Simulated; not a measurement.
**AlNH$_{3}$OF: geometry relaxation**

The run: geometry relaxation of AlNH$_{3}$OF. Method and program: PBE0/def2-SVP, RKS.

The geometry comes from this level: PBE0-D4/def2-TZVP. Figures and captions count atoms from 1; the log counts them from 0 in places.

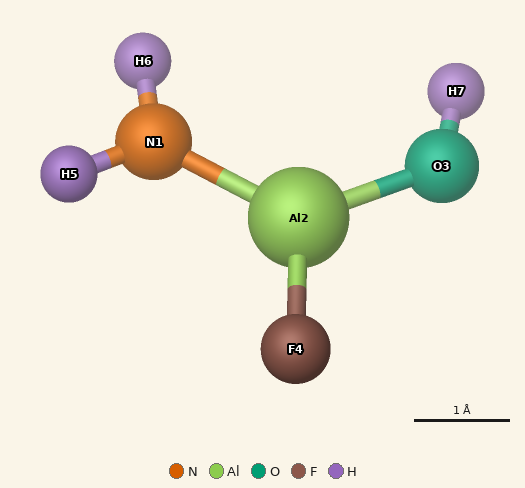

Figure 1. The starting structure (ball-and-stick view, seen at a tilt; atoms are numbered from 1 in the order of the input). Sticks mark near contacts.

The input:
```yaml
crystal:
  periodic: [false, false, false]
  atoms:
    - {symbol: N, position_ang: [-0.569800, 0.926800, -0.530800]}
    - {symbol: Al, position_ang: [-0.133300, -0.630000, 0.151800]}
    - {symbol: O, position_ang: [1.368400, -1.004200, 0.819000]}
    - {symbol: F, position_ang: [-1.265600, -1.822100, 0.146500]}
    - {symbol: H, position_ang: [-1.473200, 1.130200, -0.925100]}
    - {symbol: H, position_ang: [0.029600, 1.732300, -0.586700]}
    - {symbol: H, position_ang: [2.105200, -0.401000, 0.879500]}
basis:
  gaussian:
    orbitals: def2-SVP
hamiltonian:
  xc: pbe0
relax: {}
```

Command:
```bash
dft run job.yaml --threads 1 --pin off --max-ram 3480MiB --events-out events.jsonl --progress --plain --runs-dir runs
```

What the program printed:
```
The last accepted step is kept in runs//last_step.txt (removed where the run ends without a failure and the disk answers)
Functional definition: PBE0
  name "PBE0"
  parameter a = 0.25
  parameter kappa = 0.804
  parameter beta = 0.06672455060314922
  exchange = (1 - a)*pbe_x(kappa = kappa, mu = beta*pi^2/3) + a*exact_x
  correlation = pbe_c(beta = beta)
764 factors; integrals over basis functions are off by at most 3.7e-4 eV
mean field evaluation 1: about -12876.6495 eV, gradient 7.8e1 eV
mean field evaluation 2: about -12865.1173 eV, gradient 1.1e2 eV
mean field evaluation 4: about -12887.4310 eV, gradient 4.1e0 eV
mean field evaluation 8: about -12887.4779 eV, gradient 1.3e-1 eV
mean field -12887.47791535 eV, -473.6060779427 hartree, gradient 6.0e-5 eV, S^2 0.000000; 0 other end points of the search recorded, 0 dependent functions left out
the calculation of the forces begins
reference -12887.47794335 eV, -473.6060789717 hartree; 20, 20 occupied and 55, 55 virtual orbitals, 764 factors
relax step   1: F+E_penalty+E_count = -12887.47791535 eV  Δ(F+E_penalty+E_count) = +0.000e0 eV  max|allowed force component| = 3.634e-1 eV/Å  Δτ_max = 0.0000 Å  (23 SCF iters, accepted)
these checks for a lower state are left out or cut short: starts, cluster_reference, orbital_swaps, neighbouring_geometries, increment
764 factors; integrals over basis functions are off by at most 3.8e-4 eV
mean field evaluation 16: about -12887.4660 eV, gradient 6.6e-1 eV
mean field -12887.48445760 eV, -473.6063183660 hartree, gradient 8.5e-6 eV, S^2 0.000000; 0 other end points of the search recorded, 0 dependent functions left out
the calculation of the forces begins
reference -12887.48448564 eV, -473.6063193964 hartree; 20, 20 occupied and 55, 55 virtual orbitals, 764 factors
relax step   2: F+E_penalty+E_count = -12887.48445760 eV  Δ(F+E_penalty+E_count) = -6.542e-3 eV  max|allowed force component| = 2.002e-1 eV/Å  Δτ_max = 0.0113 Å  (29 SCF iters, accepted)
these checks for a lower state are left out or cut short: starts, cluster_reference, orbital_swaps, neighbouring_geometries, increment
764 factors; integrals over basis functions are off by at most 3.9e-4 eV
mean field -12887.48646806 eV, -473.6063922492 hartree, gradient 8.7e-6 eV, S^2 0.000000; 0 other end points of the search recorded, 0 dependent functions left out
the calculation of the forces begins
reference -12887.48649610 eV, -473.6063932796 hartree; 20, 20 occupied and 55, 55 virtual orbitals, 764 factors
relax step   3: F+E_penalty+E_count = -12887.48646806 eV  Δ(F+E_penalty+E_count) = -2.010e-3 eV  max|allowed force component| = 4.130e-2 eV/Å  Δτ_max = 0.0134 Å  (29 SCF iters, accepted)
these checks for a lower state are left out or cut short: starts, cluster_reference, orbital_swaps, neighbouring_geometries, increment
764 factors; integrals over basis functions are off by at most 3.9e-4 eV
mean field evaluation 32: about -12887.4870 eV, gradient 1.0e-1 eV
mean field -12887.48707038 eV, -473.6064143841 hartree, gradient 8.7e-6 eV, S^2 0.000000; 0 other end points of the search recorded, 0 dependent functions left out
the calculation of the forces begins
reference -12887.48709844 eV, -473.6064154153 hartree; 20, 20 occupied and 55, 55 virtual orbitals, 764 factors
relax step   4: F+E_penalty+E_count = -12887.48707038 eV  Δ(F+E_penalty+E_count) = -6.023e-4 eV  max|allowed force component| = 2.104e-2 eV/Å  Δτ_max = 0.0295 Å  (28 SCF iters, accepted)
these checks for a lower state are left out or cut short: starts, cluster_reference, orbital_swaps, neighbouring_geometries, increment
764 factors; integrals over basis functions are off by at most 3.9e-4 eV
mean field -12887.48721351 eV, -473.6064196439 hartree, gradient 8.8e-6 eV, S^2 0.000000; 0 other end points of the search recorded, 0 dependent functions left out
the calculation of the forces begins
reference -12887.48724159 eV, -473.6064206757 hartree; 20, 20 occupied and 55, 55 virtual orbitals, 764 factors
relax step   5: F+E_penalty+E_count = -12887.48721351 eV  Δ(F+E_penalty+E_count) = -1.431e-4 eV  max|allowed force component| = 1.034e-2 eV/Å  Δτ_max = 0.0104 Å  (22 SCF iters, accepted)
these checks for a lower state are left out or cut short: starts, cluster_reference, orbital_swaps, neighbouring_geometries, increment
764 factors; integrals over basis functions are off by at most 3.9e-4 eV
mean field -12887.48721960 eV, -473.6064198675 hartree, gradient 4.3e-5 eV, S^2 0.000000; 0 other end points of the search recorded, 0 dependent functions left out
the calculation of the forces begins
reference -12887.48724767 eV, -473.6064208992 hartree; 20, 20 occupied and 55, 55 virtual orbitals, 764 factors
relax step   6: F+E_penalty+E_count = -12887.48721960 eV  Δ(F+E_penalty+E_count) = -6.085e-6 eV  max|allowed force component| = 9.582e-3 eV/Å  Δτ_max = 0.0011 Å  (19 SCF iters, accepted)
```

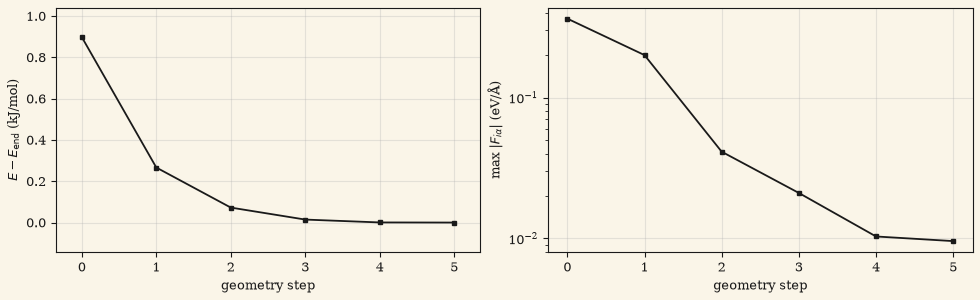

Figure 2. Progress of the relaxation, step by step (the first geometry is step 0 here and step 1 in the log).

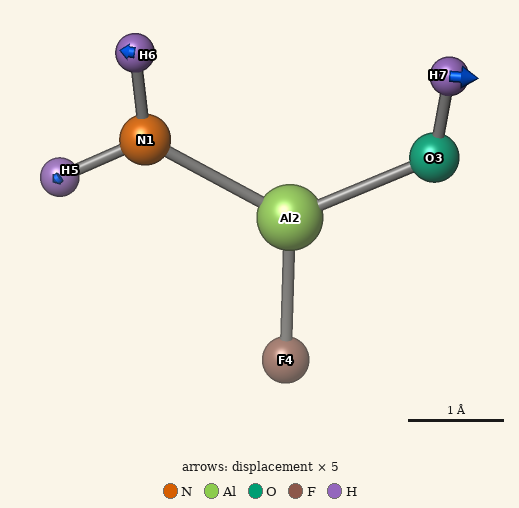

Figure 3. The starting structure with the displacements as blue arrows, magnified 5 times (ball-and-stick view, seen at a tilt). The two geometries are laid on each other by the best rigid fit. The largest move after the best rigid fit is that of H7, 0.063 Å. By element the largest moves are H 0.063 Å, N 0.014 Å, Al 0.011 Å, O 0.007 Å, F 0.005 Å. Among the contacts that change: Al2–F4 1.644 → 1.660 Å, N1–H5 1.006 → 1.013 Å, Al2–O3 1.685 → 1.691 Å. Among the angles that change: Al2–O3–H7 124.9° → 128.3°. The energy falls by 0.90 kJ/mol in 5 geometry steps. Largest force component: 0.36 eV/Å at the start, 0.0096 eV/Å at the end. (Atoms are counted from 1 in the order of the input.)

```
764 factors; integrals over basis functions are off by at most 3.9e-4 eV
mean field -12887.48721960 eV, -473.6064198675 hartree, gradient 4.3e-5 eV, S^2 0.000000; 1 other end points of the search recorded, 0 dependent functions left out
the calculation of the forces begins
reference -12887.48724767 eV, -473.6064208992 hartree; 20, 20 occupied and 55, 55 virtual orbitals, 764 factors
Total energy: -12887.48724767 eV, -473.6064208992 hartree
Atom 0 at    -0.578846     0.935423    -0.537041 Å, force     0.001363     0.009582    -0.002871 eV/Å
Atom 1 at    -0.129229    -0.620222     0.149814 Å, force    -0.000045    -0.006764     0.002641 eV/Å
Atom 2 at     1.375208    -1.001855     0.820218 Å, force    -0.000030     0.000611    -0.000382 eV/Å
Atom 3 at    -1.269157    -1.826268     0.146657 Å, force     0.000810     0.000254     0.000105 eV/Å
Atom 4 at    -1.491882     1.129955    -0.931313 Å, force    -0.001219    -0.000847    -0.000174 eV/Å
Atom 5 at     0.010582     1.756032    -0.601918 Å, force    -0.000950    -0.002695     0.000587 eV/Å
Atom 6 at     2.144624    -0.441065     0.907783 Å, force     0.000071    -0.000143     0.000094 eV/Å
Dipole moment:     0.267733     0.688218    -0.136054 e Å
```

Trajectory as extended XYZ (Å, eV, eV/Å), 6 frames, from step=1 to step=6:
```
7
Properties=species:S:1:pos:R:3:forces:R:3 step=1 energy=-12887.47791
N    -0.5698    0.9268   -0.5308    0.0859  -0.2314   0.1088
Al   -0.1333   -0.6300    0.1518    0.1054   0.2651  -0.0511
O     1.3684   -1.0042    0.8190    0.0981  -0.0922   0.0662
F    -1.2656   -1.8221    0.1465   -0.3418  -0.3634  -0.0004
H    -1.4732    1.1302   -0.9251   -0.2800   0.0840  -0.1292
H     0.0296    1.7323   -0.5867    0.1642   0.2795  -0.0351
H     2.1052   -0.4010    0.8795    0.1682   0.0586   0.0409
7
Properties=species:S:1:pos:R:3:forces:R:3 step=2 energy=-12887.48446
N    -0.5713    0.9286   -0.5320    0.0255  -0.0453   0.0244
Al   -0.1334   -0.6304    0.1520    0.0737   0.1618  -0.0282
O     1.3721   -1.0058    0.8208    0.0782   0.0052   0.0262
F    -1.2699   -1.8277    0.1468   -0.1860  -0.2002   0.0008
H    -1.4796    1.1327   -0.9282   -0.0562   0.0289  -0.0299
H     0.0290    1.7401   -0.5896    0.0173   0.0682  -0.0167
H     2.1143   -0.4056    0.8844    0.0474  -0.0186   0.0236
7
Properties=species:S:1:pos:R:3:forces:R:3 step=3 energy=-12887.48647
N    -0.5730    0.9313   -0.5336    0.0059  -0.0119   0.0059
Al   -0.1325   -0.6287    0.1515    0.0053   0.0026   0.0021
O     1.3761   -1.0065    0.8224   -0.0129   0.0413  -0.0191
F    -1.2743   -1.8328    0.1471    0.0036  -0.0001   0.0010
H    -1.4832    1.1347   -0.9300    0.0038   0.0003   0.0012
H     0.0243    1.7467   -0.5935   -0.0098   0.0004  -0.0038
H     2.1238   -0.4127    0.8904    0.0041  -0.0325   0.0126
7
Properties=species:S:1:pos:R:3:forces:R:3 step=4 energy=-12887.48707
N    -0.5763    0.9334   -0.5355    0.0046  -0.0031   0.0026
Al   -0.1299   -0.6236    0.1508   -0.0200   0.0105  -0.0106
O     1.3761   -1.0003    0.8201    0.0095  -0.0114   0.0072
F    -1.2750   -1.8252    0.1442    0.0210   0.0006   0.0073
H    -1.4894    1.1274   -0.9297   -0.0009   0.0121  -0.0044
H     0.0147    1.7530   -0.5992   -0.0107  -0.0016  -0.0034
H     2.1412   -0.4327    0.9036   -0.0034  -0.0071   0.0012
7
Properties=species:S:1:pos:R:3:forces:R:3 step=5 energy=-12887.48721
N    -0.5787    0.9356   -0.5370   -0.0056  -0.0020  -0.0012
Al   -0.1289   -0.6205    0.1502    0.0028   0.0103  -0.0032
O     1.3757   -1.0024    0.8206   -0.0012   0.0037  -0.0015
F    -1.2697   -1.8255    0.1462   -0.0008  -0.0046   0.0015
H    -1.4921    1.1294   -0.9313    0.0058  -0.0037   0.0034
H     0.0098    1.7567   -0.6023    0.0033  -0.0008   0.0015
H     2.1450   -0.4413    0.9079   -0.0042  -0.0030  -0.0004
7
Properties=species:S:1:pos:R:3:forces:R:3 step=6 energy=-12887.48722
N    -0.5788    0.9354   -0.5370    0.0014   0.0096  -0.0029
Al   -0.1292   -0.6202    0.1498    0.0000  -0.0068   0.0026
O     1.3752   -1.0019    0.8202    0.0000   0.0006  -0.0004
F    -1.2692   -1.8263    0.1467    0.0008   0.0003   0.0001
H    -1.4919    1.1300   -0.9313   -0.0012  -0.0008  -0.0002
H     0.0106    1.7560   -0.6019   -0.0009  -0.0027   0.0006
H     2.1446   -0.4411    0.9078    0.0001  -0.0001   0.0001
```

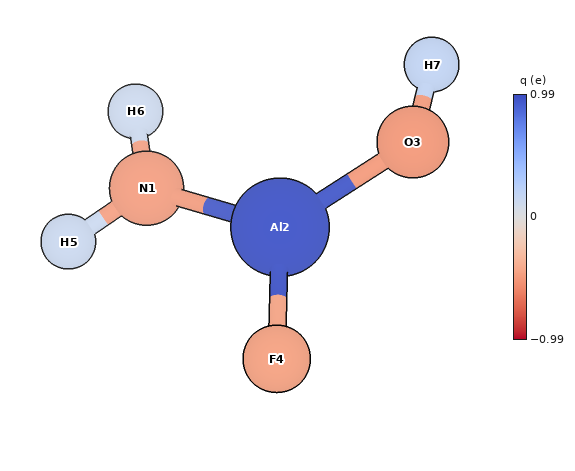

Figure 4. Mulliken charges, as the colour of each atom (ball-and-stick view, seen at a tilt; atoms are numbered from 1 in the order of the input). By element: N −0.49, Al +0.94, O −0.49, F −0.42 and H +0.13 to +0.19 e.

Summary:

```tsv
quantity	value
outcome	converged
total energy	−473.606421 hartree
basis functions	75
largest force	0.010 eV/Å
SCF solution under orbital rotations	stable
dipole moment	3.61 D
hardware	1 thread of Arm Neoverse V2, 24 GiB of memory available, shared host
wall time	19 s
peak memory	0.16 GiB
```
